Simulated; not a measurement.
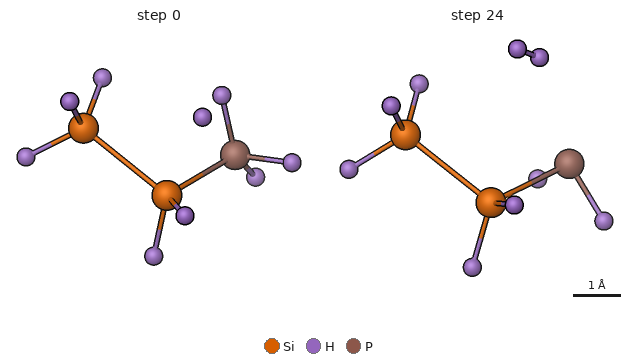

The structure of Si2PH9 before (left) and after (right) a relaxation, at one scale.

A ball-and-stick model, seen at a tilt.

Level of theory: RKS PBE-D4/cc-pVDZ.

Input file:
```yaml
crystal:
  periodic: [false, false, false]
  atoms:
    - {symbol: Si, position_ang: [-0.412100, -0.319999, -0.891302]}
    - {symbol: H, position_ang: [1.348223, 0.095553, -0.328703]}
    - {symbol: H, position_ang: [0.148017, -0.898624, -2.145533]}
    - {symbol: H, position_ang: [-1.866192, -0.143739, -1.253215]}
    - {symbol: Si, position_ang: [-0.170923, -1.562747, 1.060282]}
    - {symbol: H, position_ang: [1.249845, 1.170892, 0.438783]}
    - {symbol: P, position_ang: [0.033185, 1.811933, -0.164028]}
    - {symbol: H, position_ang: [0.313187, -0.627708, 2.114890]}
    - {symbol: H, position_ang: [-1.426337, -2.202510, 1.546594]}
    - {symbol: H, position_ang: [0.845810, -2.624474, 0.842167]}
    - {symbol: H, position_ang: [-0.829032, 2.962675, 0.025226]}
    - {symbol: H, position_ang: [0.766218, 2.338747, -1.245162]}
basis:
  gaussian: {orbitals: cc-pVDZ}
hamiltonian: {xc: pbe, dispersion: d4}
relax: {f_tol: 0.03, max_steps: 60, escape_saddle: false}
```

Command:
```bash
dft run in.yaml --threads 4 --pin off --events-out ev --progress --plain --max-ram 9574MiB
```

Describe what moved and what it gained.

The atom that moves furthest after the best rigid fit is H2 (1.67 Å). Largest moves by element: H 1.67 Å, P 0.40 Å, Si 0.33 Å. Some distances before and after: Si1–H2 1.894 → 3.653 Å, H6–P7 1.502 → 3.196 Å, H2–H6 1.325 → 0.771 Å, Si1–Si5 2.326 → 2.367 Å. New bonds form: H2–H6 (1.32 → 0.77 Å). Bonds break: H6–P7 (1.50 → 3.20 Å). Among the angles between lasting bonds that change: Si1–P7–H11 131.5° → 93.0°, H3–Si1–P7 123.6° → 107.4°, H4–Si1–P7 98.9° → 112.6°. The energy falls by 218.4 kJ/mol in 22 accepted moves (24 points after the start). Largest force component: 0.51 eV/Å at the start, 0.026 eV/Å at the end. The line search rejected the trial steps at points 15, 19 of the run, counted from 0. The forces were under the threshold at step 21 (counted from 0), but the run went on from there. The run took 31 s on 4 threads of Intel Xeon Platinum 8259CL @ 2.50GHz, with other jobs on the host.
